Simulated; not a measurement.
# Simulated scanning tunnelling microscopy of Au(332)

Constant-current images of Au(332), simulated with PBE, 20 × 6 k-points in the plane, at a sample bias of −0.5 V and +0.5 V. Heights count from the topmost atom.

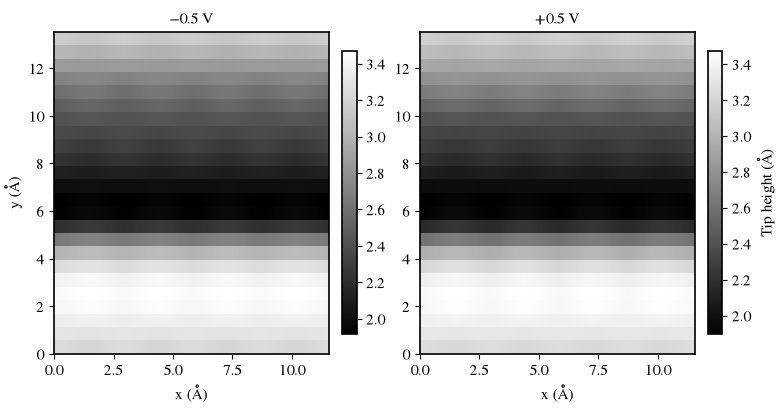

At −0.5 V, where electrons tunnel out of filled states of the sample, the tip stands highest along rows of Au atoms, the edges of this face's steps, and its height varies by 1.55 Å. At +0.5 V, where electrons tunnel into empty states of the sample, the tip stands highest along rows of Au atoms, the edges of this face's steps, and its height varies by 1.58 Å. Both polarities show the maximum at the same kind of site. The images rest on the density of states at the tip's centre (Tersoff–Hamann), without a real tip's shape or forces.

Run time: 13 min on 4 threads of Arm Neoverse V1, shared host (SCF and DOS, PBE, Au, 21 atoms, k-mesh 20×6×1, cutoff 420 eV).
